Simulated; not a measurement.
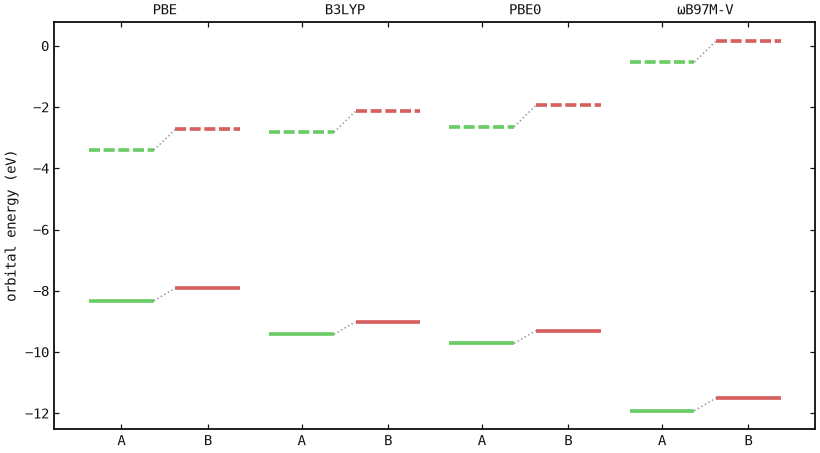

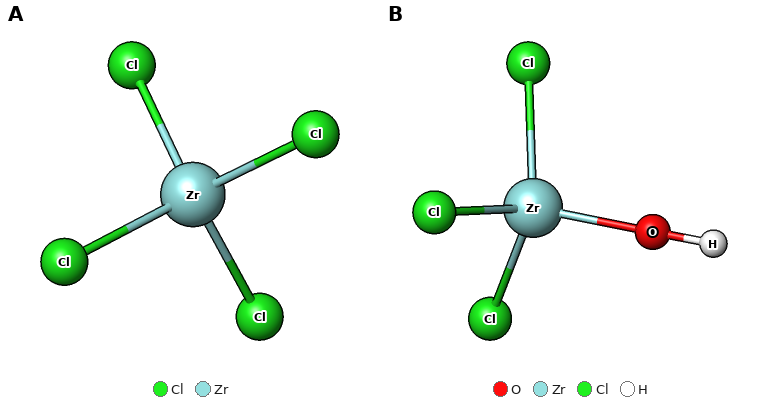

One change: A, ZrCl₄ (SMILES [Cl][Zr]([Cl])([Cl])[Cl]), becomes B, ZrHOCl₃ (SMILES [OH][Zr]([Cl])([Cl])[Cl]). Cl on Zr is replaced by OH. HOMO (solid) and LUMO (dashed) computed in def2-TZVPP at PBE0-D4/def2-TZVP geometries, both minima by their frequencies, gas phase. Empty levels above zero depend strongly on the basis.

Q: What does the change do to HOMO and LUMO?

A: PBE: the HOMO rises by 0.41 eV, the LUMO rises by 0.68 eV, and the separation goes from 4.92 to 5.18 eV. B3LYP: the HOMO rises by 0.41 eV, the LUMO rises by 0.68 eV, and the separation goes from 6.60 to 6.87 eV. PBE0: the HOMO rises by 0.42 eV, the LUMO rises by 0.70 eV, and the separation goes from 7.07 to 7.36 eV. ωB97M-V: the HOMO rises by 0.42 eV, the LUMO rises by 0.70 eV, and the separation goes from 11.38 to 11.66 eV.

Q: Do the functionals agree on the effect?

A: They agree on the direction for both levels; the HOMO shift lies between 0.41 and 0.42 eV and the LUMO shift between 0.68 and 0.70 eV, while the separations themselves differ by up to 6.5 eV between functionals.

Note: core potentials past krypton.
